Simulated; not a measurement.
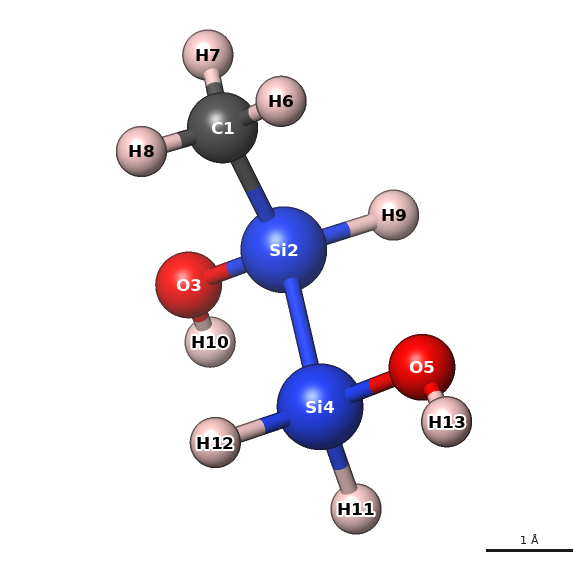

The atoms are numbered. Computed geometry: PBE0-D4/def2-TZVP optimisation. No frequency run is at hand to confirm it as a minimum.

Estimate the angles C1–Si2–O3, C1–Si2–Si4, C1–Si2–H9, Si2–C1–H7, Si2–C1–H8, Si2–O3–H10, Si2–Si4–O5, Si2–Si4–H11, Si2–Si4–H12, O3–Si2–H9, Si4–Si2–H9, O5–Si4–H11.

| angle | degrees |
| --- | --- |
| C1–Si2–O3 | 106.6 |
| C1–Si2–Si4 | 111.7 |
| C1–Si2–H9 | 110.1 |
| Si2–C1–H7 | 110.7 |
| Si2–C1–H8 | 110.8 |
| Si2–O3–H10 | 117.4 |
| Si2–Si4–O5 | 106.8 |
| Si2–Si4–H11 | 111.2 |
| Si2–Si4–H12 | 111.5 |
| O3–Si2–H9 | 110.2 |
| Si4–Si2–H9 | 108.3 |
| O5–Si4–H11 | 110.9 |

The PBE0-D4/def2-TZVP relaxation behind this (13 atoms in its input) took 13 s of wall time on one NVIDIA H100 GPU, with 2 threads of AMD EPYC 7R13. The host and GPU were shared, and the program was a development build.
